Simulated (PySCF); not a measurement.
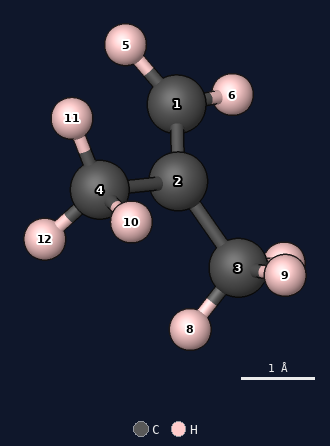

**Figure 1.** The structure as given in the input (ball-and-stick view, seen at a tilt; atoms are numbered from 1 in the order of the input). Bond lengths as drawn: C–C 1.33 to 1.56 Å and C–H 1.07 to 1.12 Å.

C₄H₈: NMR shielding calculation

The run: NMR shielding calculation of C₄H₈ (1-Propene, 2-methyl-), SMILES C=C(C)C. Method and program: GIAO B3LYP/pcSseg-1 NMR shielding, non-relativistic, IEF-PCM chloroform (PySCF 2.14.0).

The geometry comes from this level: GFN2-xTB, MD frame at 4800 fs, 220 K. Figures and captions count atoms from 1; the log counts them from 0 in places.

**What the program printed**
```
coarse grid: 9304 points
cycle   1  E = -157.1258097878  dE =  1.845e-01  |g| = 4.193e-01  |ddm| = 2.891e+00
cycle   2  E = -157.1176915959  dE =  8.118e-03  |g| = 4.571e-01  |ddm| = 7.345e-01
cycle   3  E = -157.1739611729  dE = -5.627e-02  |g| = 2.049e-02  |ddm| = 3.932e-01
cycle   4  E = -157.1739322430  dE =  2.893e-05  |g| = 2.313e-02  |ddm| = 3.134e-02
cycle   5  E = -157.1740674780  dE = -1.352e-04  |g| = 2.704e-03  |ddm| = 1.828e-02
cycle   6  E = -157.1740691341  dE = -1.656e-06  |g| = 6.271e-04  |ddm| = 2.643e-03
final grid: 87808 points
cycle   7  E = -157.2073188137  dE = -2.364e-05  |g| = 5.679e-03  |ddm| = 1.816e-02
cycle   8  E = -157.2073161356  dE =  2.678e-06  |g| = 6.485e-03  |ddm| = 1.003e-02
cycle   9  E = -157.2073272679  dE = -1.113e-05  |g| = 7.482e-04  |ddm| = 5.598e-03
cycle  10  E = -157.2073274042  dE = -1.363e-07  |g| = 1.381e-04  |ddm| = 6.223e-04
cycle  11  E = -157.2073274089  dE = -4.674e-09  |g| = 2.017e-05  |ddm| = 1.041e-04
cycle  12  E = -157.2073274090  dE = -7.708e-11  |g| = 9.358e-06  |ddm| = 2.110e-05
```

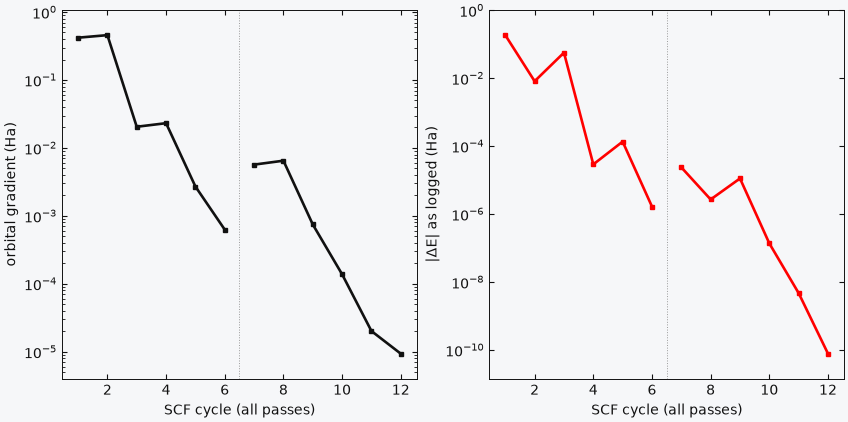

**Figure 2.** Convergence of the self-consistent field: orbital gradient and size of the energy change against the SCF cycle. The dotted line marks the change from a coarse to the final integration grid. The first 6 cycles use a coarse grid, the final grid takes over at cycle 7, and the field converges after 12 cycles in all.

```
converged SCF energy = -157.2073274090

GIAO shielding tensors (ppm)
atom      isotropic    diamagn.    paramagn.     s11        s22        s33       span
  0 C       64.064     249.939    -185.875    -42.061     98.144    136.108    178.169
  1 C       21.381     256.512    -235.131   -108.634     20.355    152.421    261.055
  2 C      157.133     248.260     -91.127    142.679    146.993    181.727     39.048
  3 C      151.281     250.708     -99.427    129.268    141.318    183.256     53.987
  4 H       26.362      30.132      -3.770     23.567     25.071     30.450      6.883
  5 H       26.896      29.381      -2.486     23.706     25.906     31.075      7.369
  6 H       29.663      28.770       0.893     26.189     28.281     34.520      8.331
  7 H       30.020      30.234      -0.214     26.262     29.203     34.594      8.333
  8 H       29.992      31.680      -1.688     26.630     28.383     34.963      8.333
  9 H       29.667      33.141      -3.474     26.307     28.682     34.012      7.706
 10 H       29.537      32.224      -2.688     25.967     28.515     34.128      8.161
 11 H       30.080      31.857      -1.777     27.274     28.065     34.902      7.628
```

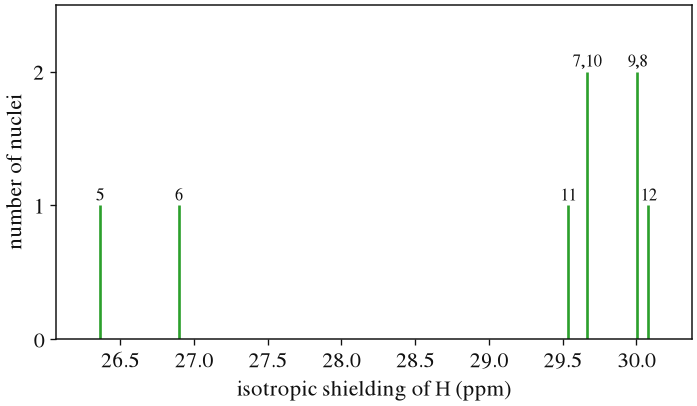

**Figure 3.** Isotropic shieldings of the hydrogen nuclei in this fixed geometry, labelled by atom number; shielding grows to the right, so chemical shift grows to the left. The least shielded is H5 (26.4 ppm), the most shielded H12 (30.1 ppm).

This output came from the following input.

**Input file**
```
{"job": {"kind": "nmr", "xc": "B3LYP", "basis": "pcSseg-1", "pop": false, "solvent": "chloroform"}, "charge": 0, "multiplicity": 1}
C      0.736544     2.725684     1.514186
C      0.798228     1.697977     0.666160
C      2.048382     1.195189     0.061358
C     -0.531990     1.142703     0.076081
H     -0.219860     3.136941     1.862772
H      1.627068     3.079788     1.983717
H      2.945562     1.722153     0.389253
H      1.910128     1.211868    -1.013766
H      2.148563     0.160982     0.361661
H     -0.478945     0.031787    -0.019236
H     -1.383247     1.353382     0.738470
H     -0.661155     1.508619    -0.921934
```

The first line tells a small driver script what to run in PySCF; the rest is the geometry in Å.

Launched with:
```bash
OMP_NUM_THREADS=1 python <driver script> task.json out
```

**Summary**

```csv
quantity,value
outcome,converged
total energy,−157.207327 hartree
HOMO,−6.76 eV
LUMO,0.40 eV
dipole moment,0.81 D
"isotropic shielding, C",21.4 to 157.1 ppm
"isotropic shielding, H",26.4 to 30.1 ppm
hardware,"1 CPU thread, shared host"
wall time,5.3 s
peak memory,0.53 GiB
```

Hardware: one thread of Arm Neoverse V1. The machine was shared with other jobs.
